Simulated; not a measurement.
# SrGe2Mo2: what a guessed cell relaxes into, part 2 of 3

Where does this trial cell of SrGe2Mo2 go when cell and atoms are let free?

DFT PBE, scalar-relativistic, plane waves, PAW. The steps go on from the part before.

**3. Rough relaxation on the coarse mesh**

The input, input.yaml:

```yaml
crystal:
  lattice:
    - [4.30280086, 0.0, 0.0]
    - [-2.15140043, 3.72633485, 0.0]
    - [0.0, 0.0, 7.64220774]
  atoms:
    - { symbol: Sr, position: [0.0, 0.0, 0.0] }
    - { symbol: Ge, position: [0.0, 0.0, 0.61979286] }
    - { symbol: Ge, position: [0.0, 0.0, 0.38020714] }
    - { symbol: Mo, position: [0.33333333, 0.66666667, 0.0] }
    - { symbol: Mo, position: [0.66666667, 0.33333333, 0.0] }
basis:
  ecutwfc: 420
kpoints:
  mp_grid: { grid: [6, 6, 2] }
hamiltonian:
  xc: pbe
scf:
  occupations: { method: gaussian, width: 0.1 }
  lower_state_search: "off"
output:
  forces: true
  stress: true
  eigenvalues: true
relax:
  adjacent_minimum: "off"
  f_tol: 0.04
  max_steps: 70
  cell: { stress_tol: 0.4 }
```

Run with:

```bash
> dft run input.yaml --threads 1 --pin off --max-ram 2560MiB --backend cpu --events-out ev --progress --plain --runs-dir out
```

Log:

```text
Warning: RAYON_NUM_THREADS=1 ignored (pool sized by the plan → 1); use --threads N
Engine: dft, x86_64-unknown-linux-gnu
Pseudopotentials: kind: paw
Pseudopotential: Sr, paw, valence charge 10, recommended cutoff 420 eV (normal), Sr.paw
Pseudopotential: Ge, paw, valence charge 14, recommended cutoff 420 eV (normal), Ge.paw
Pseudopotential: Mo, paw, valence charge 14, recommended cutoff 420 eV (normal), Mo.paw
Functional definition: PBE
  parameter kappa = 0.804
  parameter beta = 0.06672455060314922
  exchange = pbe_x(kappa = kappa, mu = beta*pi^2/3)
  correlation = pbe_c(beta = beta)
Crystal: 5 atoms, lattice volume = 122.533 Å³
Basis set: ecut = 420 eV, 2383 PW (Γ), exchange–correlation on 60×60×108 points (8 copies of the dense FFT grid, shifted against one another)
Bands: 40, of which v1, the nominal top of the filled ones, is band 33 counted from 1 (32 counted from 0)
Symmetry: 24 space group operations
Space group: P6/mmm (ITA 191), of the structure as read, at distance tolerance 5.0e-5 Å
k-points: 14 of 72
Non-local potential: Sr, projectors of the file, l = 0: 3, l = 1: 2, l = 2: 2
Non-local potential: Ge, projectors of the file, l = 0: 2, l = 1: 2, l = 2: 3, l = 3: 1
Non-local potential: Mo, projectors of the file, l = 0: 3, l = 1: 2, l = 2: 2, l = 3: 1
PAW form: soft (Blöchl's): semilocal exchange-correlation on the pseudo side does not see the compensation charge
PAW one-centre angular grid: Sr, 110 points (default); XC on 64 Gauss nodes
PAW one-centre angular grid: Ge, 590 points (default); XC on 64 Gauss nodes
PAW one-centre angular grid: Mo, 590 points (default); XC on 64 Gauss nodes
Initial density: superposition of atomic densities (neutral atoms: chi_scale 0, normalization atom), corrected by the library's trained network
Initial wavefunctions: pseudopotential atomic-orbital guess
Functional: x = pbe(κ = 0.804, μ = 0.2195149727645171), c = pbe(β = 0.06672455060314922)
SCF iter   1: F=—  HF=-22031.857697 eV  |F-HF|=—  |Δ(HF+E_count)|=         —  Δρ=2.38e-2  dr2=3.95e0  ethr=1.77e-3  ⟨swp⟩=7.2  Hψ=2475  notcnv=0  defer=1
preconditioner: auto → LDOS  [metal: Δε(μ)=0.002 eV  Ē_g=7.899 eV  σ=0.100 eV  W_gap=0.01  n_scr=34 (ndim 8)  ℏωp=17.8 eV  f_vac=0.080  D(μ)=3.36/eV (n_scr^D=22)  β→1.0]
SCF iter   2: F=—  HF=-22032.271028 eV  |F-HF|=—  |Δ(HF+E_count)|=   4.13e-1  Δρ=3.81e-2  dr2=1.19e1  ethr=1.77e-3  ⟨swp⟩=3.0  Hψ=928  notcnv=0  defer=19  recentre
SCF iter   3: F=—  HF=-22031.584741 eV  |F-HF|=—  |Δ(HF+E_count)|=   6.86e-1  Δρ=1.10e-2  dr2=7.90e-1  ethr=1.77e-3  ⟨swp⟩=3.0  Hψ=861  notcnv=0  defer=15
SCF iter   4: F=—  HF=-22031.533211 eV  |F-HF|=—  |Δ(HF+E_count)|=   5.15e-2  Δρ=2.08e-3  dr2=2.44e-2  ethr=1.20e-3  ⟨swp⟩=2.0  Hψ=642  notcnv=0  defer=18
SCF iter   5: F=—  HF=-22031.532078 eV  |F-HF|=—  |Δ(HF+E_count)|=   1.13e-3  Δρ=4.11e-4  dr2=1.41e-4  ethr=3.69e-5  ⟨swp⟩=1.9  Hψ=692  notcnv=0  defer=16
SCF iter   6: F=—  HF=-22031.532168 eV  |F-HF|=—  |Δ(HF+E_count)|=   8.95e-5  Δρ=1.36e-4  dr2=1.38e-5  ethr=2.14e-7  ⟨swp⟩=2.9  Hψ=1039  notcnv=0  defer=16
SCF iter   7: F=—  HF=-22031.532131 eV  |F-HF|=—  |Δ(HF+E_count)|=   3.67e-5  Δρ=4.27e-5  dr2=6.55e-6  ethr=2.09e-8  ⟨swp⟩=3.0  Hψ=981  notcnv=0  defer=16
SCF iter   8: F=—  HF=-22031.532132 eV  |F-HF|=—  |Δ(HF+E_count)|=   6.87e-7  Δρ=1.25e-5  dr2=4.41e-7  ethr=9.93e-9  ⟨swp⟩=2.9  Hψ=866  notcnv=0  defer=16
SCF iter   9: F=-22031.532132 eV  HF=-22031.532132 eV  |F-HF|=7.61e-9  |Δ(HF+E_count)|=   2.01e-8  Δρ=4.62e-6  dr2=3.02e-8  ethr=1.52e-10  ⟨swp⟩=10.8  Hψ=2407  notcnv=0
SCF 1 converged in 9 iterations: F = -22031.532132 eV  dr2 = 3.02e-8
relax step   1: F+E_penalty+E_count = -22031.53213187 eV  Δ(F+E_penalty+E_count) = +0.000e0 eV  max|allowed force component| = 1.434e1 eV/Å  Δτ_max = 0.0000 Å  P = +28.110 GPa  Ω = 122.533 Å³  (9 SCF iters, dr2 threshold 1.00e-7 eV, accepted)
Crystal: 5 atoms, lattice volume = 136.412 Å³
Basis set: ecut = 420 eV, 2635 PW (Γ), exchange–correlation on 60×60×108 points (8 copies of the dense FFT grid, shifted against one another)
Initial density: handed on by an earlier stage of this run
Initial wavefunctions: those handed on with the density
iter 1 solved again at ethr=6.75e-4 eV; its pass at ethr=3.10e-3 eV (dr2=4.46e-1 eV) is discarded
SCF iter   1: F=—  HF=-22035.364764 eV  |F-HF|=—  |Δ(HF+E_count)|=         —  Δρ=1.29e-2  dr2=4.44e-1  ethr=6.75e-4  ⟨swp⟩=1.0  Hψ=3010  notcnv=0
preconditioner: auto → LDOS  [metal: Δε(μ)=0.021 eV  Ē_g=7.225 eV  σ=0.100 eV  W_gap=0.12  n_scr=34 (ndim 8)  ℏωp=16.8 eV  f_vac=0.124  D(μ)=6.95/eV (n_scr^D=66)  β→1.0]
SCF iter   2: F=—  HF=-22035.270365 eV  |F-HF|=—  |Δ(HF+E_count)|=   9.44e-2  Δρ=8.30e-3  dr2=1.59e-1  ethr=6.73e-4  ⟨swp⟩=2.6  Hψ=1011  notcnv=0
SCF iter   3: F=—  HF=-22035.256880 eV  |F-HF|=—  |Δ(HF+E_count)|=   1.35e-2  Δρ=2.18e-3  dr2=1.57e-2  ethr=2.41e-4  ⟨swp⟩=2.0  Hψ=1081  notcnv=0  defer=14
SCF iter   4: F=—  HF=-22035.255706 eV  |F-HF|=—  |Δ(HF+E_count)|=   1.17e-3  Δρ=9.68e-4  dr2=2.24e-3  ethr=2.37e-5  ⟨swp⟩=2.0  Hψ=681  notcnv=0  defer=14
SCF iter   5: F=—  HF=-22035.255439 eV  |F-HF|=—  |Δ(HF+E_count)|=   2.66e-4  Δρ=3.46e-4  dr2=3.22e-4  ethr=3.39e-6  ⟨swp⟩=2.0  Hψ=877  notcnv=0  defer=14
SCF iter   6: F=—  HF=-22035.255342 eV  |F-HF|=—  |Δ(HF+E_count)|=   9.70e-5  Δρ=1.31e-4  dr2=3.39e-5  ethr=4.87e-7  ⟨swp⟩=2.0  Hψ=875  notcnv=0  defer=14
SCF iter   7: F=—  HF=-22035.255344 eV  |F-HF|=—  |Δ(HF+E_count)|=   1.78e-6  Δρ=4.58e-5  dr2=4.76e-6  ethr=5.13e-8  ⟨swp⟩=2.0  Hψ=870  notcnv=0  defer=14
SCF iter   8: F=—  HF=-22035.255345 eV  |F-HF|=—  |Δ(HF+E_count)|=   4.32e-7  Δρ=1.61e-5  dr2=6.41e-7  ethr=7.21e-9  ⟨swp⟩=2.0  Hψ=877  notcnv=0  defer=14
SCF iter   9: F=-22035.255345 eV  HF=-22035.255345 eV  |F-HF|=2.83e-8  |Δ(HF+E_count)|=   1.65e-7  Δρ=4.05e-6  dr2=5.66e-8  ethr=7.58e-10  ⟨swp⟩=8.7  Hψ=2088  notcnv=0
SCF 2 converged in 9 iterations: F = -22035.255345 eV  dr2 = 5.66e-8
relax step   2: F+E_penalty+E_count = -22035.25534477 eV  Δ(F+E_penalty+E_count) = -3.723e0 eV  max|allowed force component| = 2.380e0 eV/Å  Δτ_max = 0.1559 Å  P = +9.433 GPa  Ω = 136.412 Å³  energy of the carried Pulay correction = -2.365e-3 eV  (9 SCF iters, dr2 threshold 5.00e-7 eV, accepted)
Crystal: 5 atoms, lattice volume = 152.675 Å³
Basis set: ecut = 420 eV, 2997 PW (Γ), exchange–correlation on 60×60×108 points (8 copies of the dense FFT grid, shifted against one another)
SCF iter   1: F=—  HF=-22036.040806 eV  |F-HF|=—  |Δ(HF+E_count)|=         —  Δρ=1.77e-2  dr2=4.30e0  ethr=3.10e-3  ⟨swp⟩=5.5  Hψ=1888  notcnv=0
preconditioner: auto → LDOS  [metal: Δε(μ)=0.009 eV  Ē_g=6.882 eV  σ=0.100 eV  W_gap=0.05  n_scr=36 (ndim 8)  ℏωp=15.9 eV  f_vac=0.135  D(μ)=8.52/eV (n_scr^D=86)  β→1.0]
SCF iter   2: F=—  HF=-22035.802765 eV  |F-HF|=—  |Δ(HF+E_count)|=   2.38e-1  Δρ=7.16e-3  dr2=6.33e-2  ethr=3.10e-3  ⟨swp⟩=2.0  Hψ=712  notcnv=0  defer=7
SCF iter   3: F=—  HF=-22035.804395 eV  |F-HF|=—  |Δ(HF+E_count)|=   1.63e-3  Δρ=4.06e-3  dr2=4.86e-2  ethr=9.58e-5  ⟨swp⟩=2.0  Hψ=1088  notcnv=0  defer=16
SCF iter   4: F=—  HF=-22035.797071 eV  |F-HF|=—  |Δ(HF+E_count)|=   7.32e-3  Δρ=4.10e-4  dr2=2.39e-4  ethr=7.36e-5  ⟨swp⟩=2.1  Hψ=730  notcnv=0  defer=16
SCF iter   5: F=—  HF=-22035.797271 eV  |F-HF|=—  |Δ(HF+E_count)|=   2.00e-4  Δρ=2.50e-4  dr2=1.95e-4  ethr=3.62e-7  ⟨swp⟩=2.1  Hψ=1016  notcnv=0  defer=14
SCF iter   6: F=—  HF=-22035.797221 eV  |F-HF|=—  |Δ(HF+E_count)|=   5.00e-5  Δρ=8.41e-5  dr2=1.31e-5  ethr=2.96e-7  ⟨swp⟩=2.0  Hψ=860  notcnv=0  defer=14
SCF iter   7: F=—  HF=-22035.797223 eV  |F-HF|=—  |Δ(HF+E_count)|=   1.67e-6  Δρ=2.60e-5  dr2=1.74e-6  ethr=1.98e-8  ⟨swp⟩=2.0  Hψ=883  notcnv=0  defer=14
SCF iter   8: F=-22035.797223 eV  HF=-22035.797223 eV  |F-HF|=9.31e-9  |Δ(HF+E_count)|=   2.97e-7  Δρ=7.36e-6  dr2=1.15e-7  ethr=7.58e-10  ⟨swp⟩=10.5  Hψ=2545  notcnv=0
SCF 3 converged in 8 iterations: F = -22035.797223 eV  dr2 = 1.15e-7
relax step   3: F+E_penalty+E_count = -22035.79722306 eV  Δ(F+E_penalty+E_count) = -5.419e-1 eV  max|allowed force component| = 1.436e0 eV/Å  Δτ_max = 0.0038 Å  P = +2.315 GPa  Ω = 152.675 Å³  energy of the carried Pulay correction = -4.835e-3 eV  (8 SCF iters, dr2 threshold 5.00e-7 eV, accepted)
[... 12 lines left out ...]
relax step   4: F+E_penalty+E_count = -22035.90901418 eV  Δ(F+E_penalty+E_count) = -1.118e-1 eV  max|allowed force component| = 6.628e-1 eV/Å  Δτ_max = 0.0342 Å  P = +0.624 GPa  Ω = 157.003 Å³  energy of the carried Pulay correction = -5.445e-3 eV  (7 SCF iters, dr2 threshold 5.00e-7 eV, accepted)
[... 11 lines left out ...]
relax step   5: F+E_penalty+E_count = -22035.93501303 eV  Δ(F+E_penalty+E_count) = -2.600e-2 eV  max|allowed force component| = 7.555e-2 eV/Å  Δτ_max = 0.0407 Å  P = -0.246 GPa  Ω = 159.312 Å³  energy of the carried Pulay correction = -5.763e-3 eV  (6 SCF iters, dr2 threshold 5.00e-7 eV, accepted)
[... 11 lines left out ...]
relax step   6: F+E_penalty+E_count = -22035.93618511 eV  Δ(F+E_penalty+E_count) = -1.172e-3 eV  max|allowed force component| = 4.187e-3 eV/Å  Δτ_max = 0.0043 Å  P = +0.005 GPa  Ω = 158.381 Å³  energy of the carried Pulay correction = -5.635e-3 eV  (6 SCF iters, dr2 threshold 3.57e-7 eV, accepted)
Basis set: ecut = 420 eV, 3081 PW (Γ), exchange–correlation on 64×64×120 points (8 copies of the dense FFT grid, shifted against one another)
Initial wavefunctions: pseudopotential atomic-orbital guess (no wavefunctions were taken with the density)
iter 1 solved again at ethr=1.06e-5 eV; its pass at ethr=3.10e-3 eV (dr2=7.03e-3 eV) is discarded
SCF iter   1: F=—  HF=-22035.774060 eV  |F-HF|=—  |Δ(HF+E_count)|=         —  Δρ=3.14e-3  dr2=9.58e-3  ethr=1.06e-5  ⟨swp⟩=3.1  Hψ=3605  notcnv=0
eigensolver tolerance schedule calibrated: the retry pair's looser diagonalisation under-reported the residual by θ = 0.27 (0.11/decade); ethr = c·dr2/N_el runs at the constant in force after the calibration composes with the one it found (an armed cap, an earlier calibration), c = 8.5e-2
preconditioner: auto → LDOS  [metal: Δε(μ)=0.062 eV  Ē_g=3.761 eV  σ=0.100 eV  W_gap=0.33  n_scr=36 (ndim 8)  ℏωp=13.8 eV  f_vac=0.140  D(μ)=7.76/eV (n_scr^D=66)  β→1.0]
SCF iter   2: F=—  HF=-22035.956684 eV  |F-HF|=—  |Δ(HF+E_count)|=   1.83e-1  Δρ=8.98e-4  dr2=7.79e-3  ethr=1.06e-5  ⟨swp⟩=2.0  Hψ=901  notcnv=0
SCF iter   3: F=—  HF=-22035.953772 eV  |F-HF|=—  |Δ(HF+E_count)|=   2.91e-3  Δρ=5.04e-4  dr2=2.18e-3  ethr=1.01e-5  ⟨swp⟩=1.0  Hψ=560  notcnv=0
SCF iter   4: F=—  HF=-22035.955726 eV  |F-HF|=—  |Δ(HF+E_count)|=   1.95e-3  Δρ=2.68e-4  dr2=6.81e-4  ethr=2.81e-6  ⟨swp⟩=1.0  Hψ=560  notcnv=0
SCF iter   5: F=—  HF=-22035.956033 eV  |F-HF|=—  |Δ(HF+E_count)|=   3.07e-4  Δρ=3.45e-5  dr2=3.63e-6  ethr=8.80e-7  ⟨swp⟩=1.4  Hψ=567  notcnv=0
SCF iter   6: F=—  HF=-22035.955973 eV  |F-HF|=—  |Δ(HF+E_count)|=   6.06e-5  Δρ=1.96e-5  dr2=2.98e-6  ethr=4.69e-9  ⟨swp⟩=2.0  Hψ=906  notcnv=0
SCF iter   7: F=—  HF=-22035.955973 eV  |F-HF|=—  |Δ(HF+E_count)|=   4.02e-8  Δρ=7.62e-6  dr2=1.85e-7  ethr=3.84e-9  ⟨swp⟩=1.3  Hψ=569  notcnv=0
SCF iter   8: F=—  HF=-22035.955973 eV  |F-HF|=—  |Δ(HF+E_count)|=   1.31e-7  Δρ=2.34e-6  dr2=3.13e-8  ethr=2.39e-10  ⟨swp⟩=2.0  Hψ=696  notcnv=0
SCF iter   9: F=-22035.955973 eV  HF=-22035.955973 eV  |F-HF|=1.24e-9  |Δ(HF+E_count)|=   6.62e-9  Δρ=7.49e-7  dr2=2.81e-9  ethr=4.13e-12  ⟨swp⟩=3.5  Hψ=2212  notcnv=0
SCF 7 converged in 9 iterations: F = -22035.955973 eV  dr2 = 2.81e-9
relax step   7: F+E_penalty+E_count = -22035.95597303 eV  Δ(F+E_penalty+E_count) = -1.979e-2 eV  max|allowed force component| = 2.100e-3 eV/Å  Δτ_max = 0.0000 Å  P = +0.268 GPa  Ω = 158.381 Å³  stress off target by 3.06e-1 GPa  SCF on the basis re-selected at this cell (its energy is not comparable with the rows above)  (9 SCF iters)
basis re-selected at this cell: Δ(F+E_penalty+E_count) = -1.979e-2 eV, ΔP = +0.263 GPa vs the last step (what re-selecting the basis moved, of the pressure what is left beyond the Pulay correction that the steps carried, after the strain that the cell walked since its last selection, with what the two solves' SCF thresholds leave and, on support functions, any second-order correction that the steps lacked; it is no measure of the basis error at this ecutwfc). The dense FFT grid was sized anew with the basis: this SCF ran on 32×32×60 points, the steps before it on 30×30×54, so part of this shift can come from that change (see relax.cell in the input reference). This SCF's stress stands 3.06e-1 GPa from its target on what of the cell is left free (relax.cell.stress_tol is 4.00e-1 GPa) and its largest allowed force component is 2.10e-3 eV/Å (relax.f_tol is 4.00e-2 eV/Å): within both
SCF converged after 9 iterations
Free energy (F): -22035.955973 eV
Harris-Foulkes:  -22035.955973 eV  (|F-HF|=1.24e-9)
Internal energy: -22035.916276 eV  (E = F + TS)
E sigma→0 (E₀):  -22035.936124 eV
Entropy (-TS):   -0.039697 eV (-7.939 meV/atom)
Fermi energy:    6.821944 eV
--- Per-component energies (eV) ---
  E_band       = -934.990541
  E_kinetic    = 1350.101500
  E_local      = -10247.118565  (includes V_loc(G=0)·N_el)
  E_nonlocal   = 1323.898544
  E_hartree    = 4160.379732
  E_xc         = -685.189187
  E_vxc        = -740.595176  (∫ρ·V_xc dr)
  E_paw        = -13130.915918  (= ΣΔE_a)
  E_vpaw       = -942.041488  (= ΣTr[D̂ρ^β])
  E_aug_tail   = 0.000688  (compensation charges beyond the density's cutoff)
  E_ewald      = -4807.073070
  E_smearing   = -0.039697  (= −TS)
  E_closure    = -0.000000  (closes the sum)
  Σ components = -22035.955973   (vs F -22035.955973, Δ=0.00e0)
--- Forces (eV/Å), atoms counted from 1 ---
  atom   1  Sr     0.00000000    -0.00000000     0.00000000
  atom   2  Ge     0.00000000     0.00000000     0.00209961
  atom   3  Ge     0.00000000     0.00000000    -0.00209961
  atom   4  Mo     0.00000000     0.00000000     0.00000000
  atom   5  Mo     0.00000000     0.00000000     0.00000000
  max |Σ_I F_I| component: 1.85e-17 eV/Å
--- Stress (GPa, compression-positive) ---
        0.305869       0.000000       0.000000
       -0.000000       0.305869       0.000000
        0.000000       0.000000       0.190812
  P = ⅓ Tr σ = 0.2675 GPa (2.675 kbar)
--- Band table (eV; the first three rows and the last of 14) ---
  k-point 0: bands = ["-54.1303", "-53.9660", "-28.4835", "-28.4835", "-28.2829", "-28.1284", "-27.8907", "-27.8907", "-27.5719", "-17.8719", "-17.8084", "-17.8084", "-17.7963", "-17.7963", "-17.7866", "-17.7866", "-17.6868", "-17.6868", "-17.6187", "-10.1029", "-10.1029", "-9.7352", "-2.3950", "0.7258", "2.8976", "4.3950", "5.3814", "5.3814", "5.8448", "5.8448", "6.5230", "6.5230", "6.8722", "6.8722", "7.2292", "7.5005", "7.5005", "7.7304", "9.0080", "9.4846"]
  k-point 1: bands = ["-54.1303", "-53.9660", "-28.4835", "-28.4835", "-28.2829", "-28.1284", "-27.8907", "-27.8907", "-27.5718", "-17.8759", "-17.8084", "-17.8084", "-17.7963", "-17.7963", "-17.7865", "-17.7865", "-17.6869", "-17.6869", "-17.6147", "-10.1028", "-10.1028", "-9.7362", "-2.2405", "0.1215", "3.2605", "5.3800", "5.3800", "5.4426", "5.8451", "5.8451", "6.1594", "6.2408", "6.2408", "7.0691", "7.0691", "7.7341", "7.8550", "7.8550", "9.4143", "9.4143"]
  k-point 2: bands = ["-54.1206", "-53.9758", "-28.5021", "-28.4728", "-28.2738", "-28.1376", "-28.0421", "-27.8712", "-27.4211", "-17.8719", "-17.8084", "-17.8082", "-17.7963", "-17.7962", "-17.7867", "-17.7866", "-17.6869", "-17.6868", "-17.6187", "-10.1311", "-10.0827", "-9.7385", "-2.3367", "0.7938", "3.3027", "4.5769", "5.0254", "5.1473", "5.1863", "5.4662", "6.2341", "6.8828", "7.0131", "7.0539", "7.0664", "7.3355", "7.5456", "7.6667", "7.8320", "9.4893"]
  k-point 13: bands = ["-54.0485", "-54.0485", "-28.8116", "-28.2056", "-28.2056", "-28.1921", "-28.1921", "-27.7873", "-27.2948", "-17.8757", "-17.8081", "-17.8081", "-17.7961", "-17.7961", "-17.7867", "-17.7867", "-17.6870", "-17.6870", "-17.6144", "-10.0854", "-10.0854", "-9.7517", "-1.9875", "0.5943", "3.8401", "3.8689", "3.8689", "4.7382", "4.7382", "4.7566", "6.0974", "6.0974", "6.6539", "6.6539", "6.6764", "8.3823", "8.3918", "8.3918", "9.1241", "9.4425"]
--- Relaxed structure (6 steps of the walk, 6 accepted, 1 SCFs on fresh bases) ---
  F+E_penalty+E_count = -22035.95597303 eV   max|allowed force component| = 2.100e-3 eV/Å   (the final SCF, on the basis selected at the relaxed cell)
  cell:  # Å, volume = 158.3812 Å³
    - [4.74608635341081, -8.203109519755336e-34, 0.0]
    - [-2.373043176705405, 4.1102313506084105, 0.0]
    - [0.0, 0.0, 8.118985323256519]
  atoms:
    - { symbol: Sr, position: [-6.924382723229147e-37, -1.0336859253657496e-35, 0.0] }
    - { symbol: Ge, position: [6.360370160324094e-35, 5.857553577072587e-35, 0.6489366061482658] }
    - { symbol: Ge, position: [-1.028241089697158e-34, 2.411933825853419e-35, 0.351063393851734] }
    - { symbol: Mo, position: [0.33333333333333326, 0.6666666666666665, 0.0] }
    - { symbol: Mo, position: [0.6666666666666666, 0.33333333333333326, 0.0] }
```

Wall time 20 s (1 thread of Intel Xeon 6975P-C (Granite Rapids), shared host); peak memory 0.51 GiB.

Step by step:

| step | energy from step 1 (eV/cell) | largest force component (eV/Å) | pressure (GPa) | volume (Å³) |
| --- | --- | --- | --- | --- |
| 1 | 0.0000 | 14.3425 | 28.11 | 122.53 |
| 2 | -3.7232 | 2.3798 | 9.43 | 136.41 |
| 3 | -4.2651 | 1.4364 | 2.31 | 152.67 |
| 4 | -4.3769 | 0.6628 | 0.62 | 157.00 |
| 5 | -4.4029 | 0.0756 | -0.25 | 159.31 |
| 6 | -4.4041 | 0.0042 | 0.00 | 158.38 |
| 7 | -4.4238 | 0.0021 | 0.27 | 158.38 |

Step 1 is the start. Step 7 repeats the geometry before it on a plane-wave basis chosen anew for that cell, so its energy need not be comparable with the rows above.

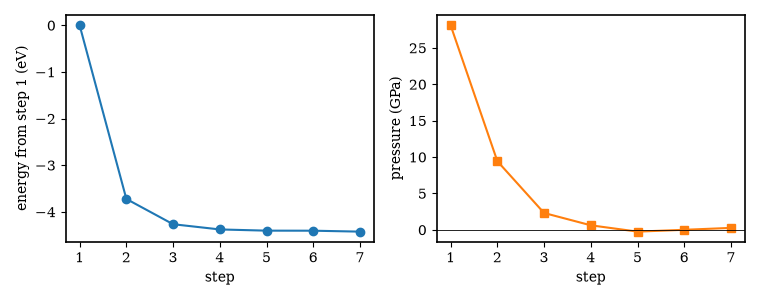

Energy and pressure along the relaxation.

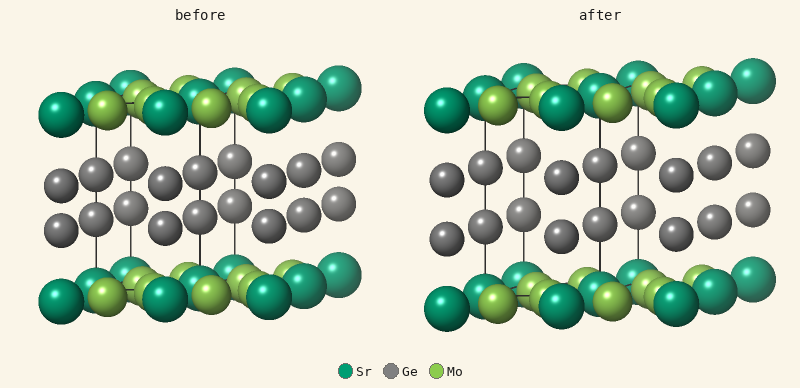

Before and after, at one scale.

|  | before | after | change |
| --- | --- | --- | --- |
| a (Å) | 4.303 | 4.746 | +10.3 % |
| b (Å) | 4.303 | 4.746 | +10.3 % |
| c (Å) | 7.642 | 8.119 | +6.2 % |
| volume (Å³/atom) | 24.51 | 31.68 | +29.3 % |
| shortest distance (Å) | 1.831 | 2.418 | +32.1 % |
| space group (0.01 Å) | P6/mmm | P6/mmm | same |

The run keeps the 24 symmetry operations of the start, so it could not have lowered the symmetry.

**4. Spin check on a coarse mesh**

The input, input.yaml:

```yaml
crystal:
  lattice:
    - [4.7460863534, 0.0, 0.0]
    - [-2.3730431767, 4.1102313506, 0.0]
    - [0.0, 0.0, 8.1189853233]
  atoms:
    - { symbol: Sr, position: [0.0, 0.0, 0.0] }
    - { symbol: Ge, position: [0.0, 0.0, 0.6489366061] }
    - { symbol: Ge, position: [0.0, 0.0, 0.3510633939] }
    - { symbol: Mo, position: [0.3333333333, 0.6666666667, 0.0], spin: 1.0 }
    - { symbol: Mo, position: [0.6666666667, 0.3333333333, 0.0], spin: 1.0 }
basis:
  ecutwfc: 420
kpoints:
  mp_grid: { grid: [6, 6, 2] }
hamiltonian:
  xc: pbe
scf:
  occupations: { method: gaussian, width: 0.1 }
  lower_state_search: "off"
output:
  forces: true
  stress: true
  eigenvalues: true
  populations: true
magnetization:
  spin_polarized: true
```

Run with:

```bash
> dft run input.yaml --threads 1 --pin off --max-ram 2560MiB --backend cpu --events-out ev --progress --plain --runs-dir out
```

Log, cut to the lines that bear on the results:

```text
[...]
SCF converged after 24 iterations
Magnetization: -0.0000 μB (33.0000 up, 33.0000 down)
Absolute magnetization: 0.0001 μB (∫|ρ↑−ρ↓|, with the PAW one-centre terms)
Spin contamination: 0.0000 ħ² per cell (⟨S²⟩ above its minimum at these occupations)
[...]
       -0.000000       0.305808       0.000000
        0.000000       0.000000       0.190846
  P = ⅓ Tr σ = 0.2675 GPa (2.675 kbar)
--- Band table (eV; the first three rows and the last of 28) ---
[...]
--- Löwdin populations: 5 sites ---
  site symbol       q [e]    m [muB]
     0     Sr      8.2687     0.0000
     1     Ge     14.2153    -0.0000
     2     Ge     14.2153    -0.0000
     3     Mo     14.3009     0.0000
     4     Mo     14.3009     0.0000
  spilling = 0.010587 (of n_electrons = 66.000000)
```

Wall time 14 s (1 thread of Intel Xeon 6975P-C (Granite Rapids), shared host); peak memory 0.55 GiB.

Per atom:

| atom | Löwdin electrons |
| --- | --- |
| Sr1 | 8.27 |
| Ge2 | 14.22 |
| Ge3 | 14.22 |
| Mo4 | 14.30 |
| Mo5 | 14.30 |

The Löwdin counts miss 0.70 of the 66 electrons, which the atomic orbitals do not span, so they are no charges.

The same cell is solved with trial moments on Mo. The largest site moment that stays is 0.00 μB and the cell's total 0.00 μB. The workflow keeps spin only above 0.25 μB on a site, so the next run goes without spin.

(Continued in part 3 of 3.)
